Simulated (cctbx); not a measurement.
# Structure factors of AgBr: free atoms against the crystal

AgBr, cubic, space group Fm3̄m (No. 225); a = 5.860 Å. Static structure factors of the conventional cell, from a PBE density from GPAW (a 450 eV cutoff and 6 × 6 × 6 k-points), are set against those of free spherical atoms at the same places. The cell and the atoms were relaxed with PBE first.

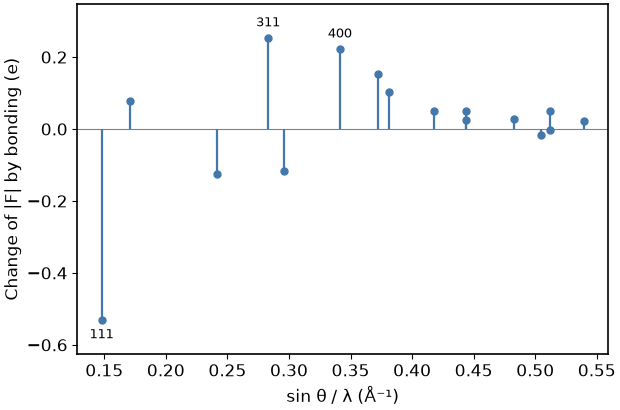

Among the reflections shown the largest change is on 111: |F| goes from 44.12 to 43.59 e, a change of −1.2 %.

```
reflection  d (Å)  free atoms (e)  crystal (e)  change (e)
       111  3.383           44.12        43.59      −0.532
       200  2.930          275.91       275.99       0.077
       220  2.072          246.54       246.42      −0.124
       311  1.767           35.40        35.66       0.254
       222  1.692          226.46       226.35      −0.116
       400  1.465          211.38       211.60       0.223
       331  1.344           29.18        29.33       0.154
       420  1.310          199.39       199.49       0.103
```

Values given without a source come from calculations.

Wall times in the study that this comes from, which may hold more runs than are used here (AgBr), on shared hosts:

| program | run | level | atoms | k-mesh | cutoff | hardware | wall time |
| --- | --- | --- | --- | --- | --- | --- | --- |
| GPAW | SCF and density | PBE | 2 | 6×6×6 | 450 eV | 4 MPI ranks of Arm Neoverse V2 | 4.7 s |
| cctbx | structure factors | – | – | – | – | 1 thread of Arm Neoverse V2 | 0.26 s |

Each time is that of one step. Some steps read the files of earlier runs, which need not all be listed here.
